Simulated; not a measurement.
C$_{5}$H$_{5}$F$_{3}$ (SMILES FC1=CC(F)(F)CC1)

The calculation's input:

```
crystal:
  periodic: [false, false, false]
  atoms:
    - {symbol: F, position_ang: [-0.071690, -1.348850, 2.267966]}
    - {symbol: C, position_ang: [-0.096638, -0.618505, 1.163771]}
    - {symbol: C, position_ang: [-0.870956, 0.436295, 0.958996]}
    - {symbol: C, position_ang: [-0.571366, 0.988292, -0.386404]}
    - {symbol: F, position_ang: [-1.698487, 1.138353, -1.142549]}
    - {symbol: F, position_ang: [-0.042539, 2.248482, -0.296776]}
    - {symbol: C, position_ang: [0.415497, 0.018275, -1.043194]}
    - {symbol: C, position_ang: [0.821992, -0.976472, 0.051239]}
    - {symbol: H, position_ang: [-1.586534, 0.871982, 1.640128]}
    - {symbol: H, position_ang: [1.260033, 0.571515, -1.451619]}
    - {symbol: H, position_ang: [-0.093665, -0.483985, -1.865182]}
    - {symbol: H, position_ang: [0.691623, -2.019699, -0.247634]}
    - {symbol: H, position_ang: [1.863231, -0.860483, 0.366056]}
basis:
  gaussian: {orbitals: def2-TZVPP}
hamiltonian: {xc: pbe0, dispersion: d4}
output: {orbitals: {seedname: orbitals}}
```

Launched as:

```sh
dft run in.yaml --threads 4 --pin off --events-out ev --progress --plain --max-ram 11315MiB
```

Geometry: PBE0-D4/def2-TZVP.

All numbers below come from an electronic-structure code, RKS PBE0-D4/def2-TZVPP.

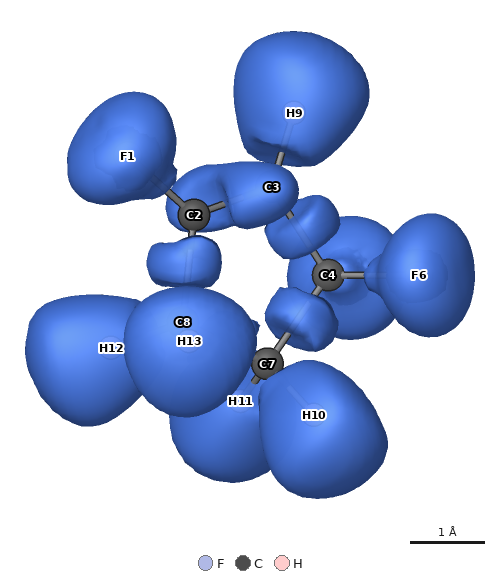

Figure 1. Isosurface of the electron localisation function at 0.75 (blue), seen at a tilt. Core shells and regions of very low density are left out.

> Identify the bonds, lone pairs and shells in this picture.

The surface consists of five regions between bonded C–C atoms (shared pairs), five regions around hydrogen nuclei and three regions on F in which the atom's valence shell and bonds are merged.


C–F (1.32 Å): the ELF peaks at about 0.85 between the atoms (a shared but strongly polarised pair). C–C (1.32 Å): the ELF peaks at about 0.90 between the atoms; a multiple bond.

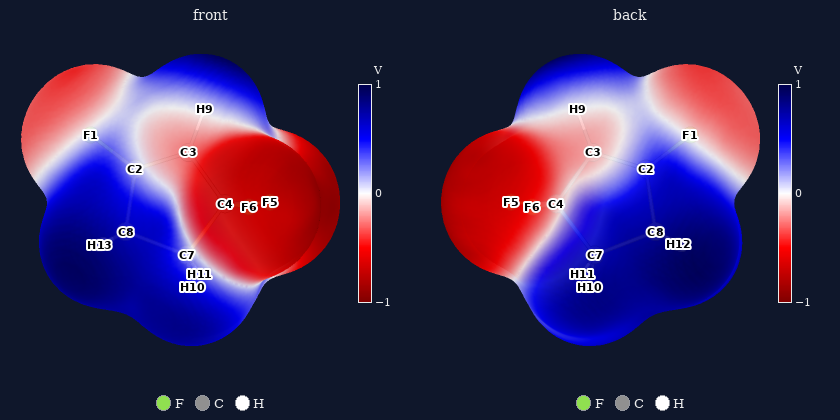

Figure 2. The electrostatic potential painted on the density surface at 0.001 e/bohr³, seen from the front and from behind; the colour scale runs from red (negative) to blue (positive).

> Which sites attract a positive test charge, and which a negative one?

A positive charge is drawn to the negative regions and a negative charge to the positive ones. The most negative region (about −0.9 V) lies over F5 and F6, the most positive (about +0.9 V) over H9, H12 and H13.

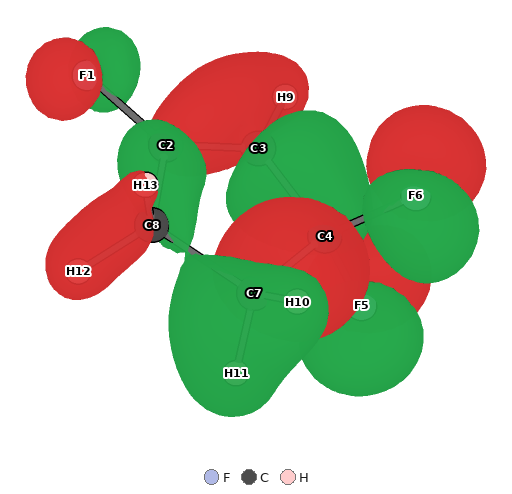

Figure 3. The HOMO−1 at ±0.08 Å⁻³ᐟ² (green and red are the two phases), seen at an oblique angle.

> Where does this orbital lie, and at what energy?

It lies mainly on F6 (about 20 %), F5 (about 20 %), C4 (about 20 %), C7 (about 15 %) and C3 (about 15 %). Its energy is −9.52 eV.

Timing: a run of the PBE0-D4/def2-TZVPP single point behind this (13 atoms in its input) took 5 s on 4 threads of Arm Neoverse V1. The host was shared, and the program was a development build.
